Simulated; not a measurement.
# A look at 79SiO₂–21B₂O₃ (mol %) glass

A 79SiO₂–21B₂O₃ (mol %) glass at 2.22 g/cm³. The cell comes from a melt at 4000 K, run with Guillot and Sator's pair potential (2007) with the boron terms of Wang and co-workers (2018) and cooled to 300 K at 100 K/ps. After that cell and atoms were relaxed with PBE, which took the density from 2.10 to 2.22 g/cm³. The frame is the periodic cell; solids at its faces reach over the edge.

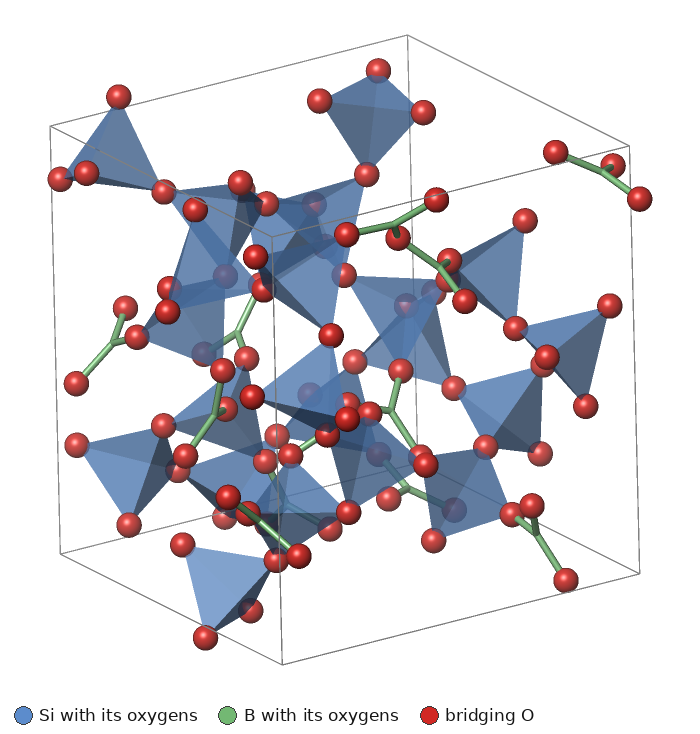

Each solid has a Si or B atom inside and that atom's oxygens at its corners; atoms with fewer than four oxygens are drawn with sticks. All 62 oxygens bridge: they belong to two or more such atoms. Neighbouring groups share one corner each, never an edge.

Values given without a source come from calculations.

Cost of the run (cell relaxation, PBE, Si11B6O31, 96 atoms, k-mesh 1×1×1, cutoff 420 eV): 4 min of wall time on 4 threads of Arm Neoverse V2, shared host.
